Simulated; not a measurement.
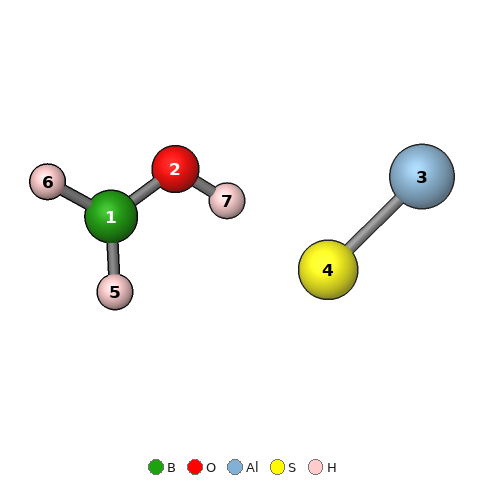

Numbered structure. The species has charge −1 and is a spin singlet. The geometry was computed by an optimisation with PBE-D4/def2-SVPD. No frequency run is at hand to confirm it as a minimum.

What are the angles O2–B1–H5, O2–B1–H6, H5–B1–H6, B1–O2–H7?

```tsv
angle	degrees
O2–B1–H5	121.8
O2–B1–H6	117.6
H5–B1–H6	120.6
B1–O2–H7	114.7
```

The calculation behind this (7 atoms in its input) needed 47 s on 2 threads of AMD EPYC 7B13. The host was shared, so the time is rough. The program was a development build.
